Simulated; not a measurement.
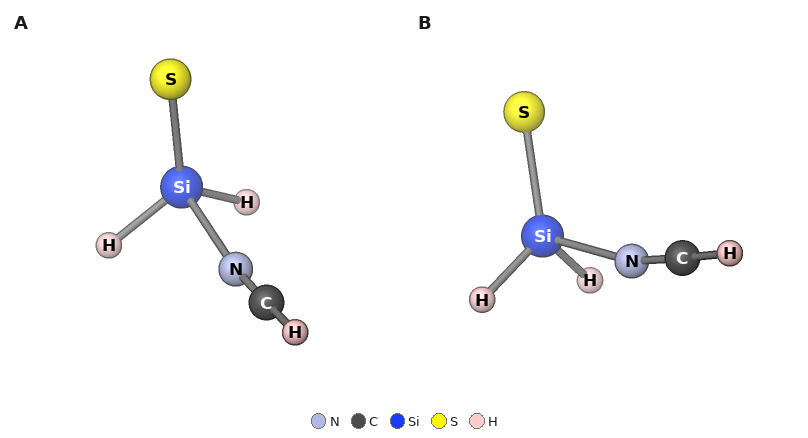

Depth is shown by fading: the farther an atom, the more it takes the colour of the background. Computed geometry: PBE0-D4/def2-TZVP optimisation. No frequency run is at hand to confirm it as a minimum.

Q: How are A and B related: the same structure turned, mirror images, conformers, diastereomers or constitutional isomers?

A: They are the same structure, CH3NSSi, seen from two directions. With point group Cs it is achiral, so its mirror image would be the same too.

The PBE0-D4/def2-TZVP run behind this (7 atoms in its input) took 22 s of wall time on 2 threads of Intel Xeon Platinum 8488C. The host was shared with other jobs. The program was a development build.
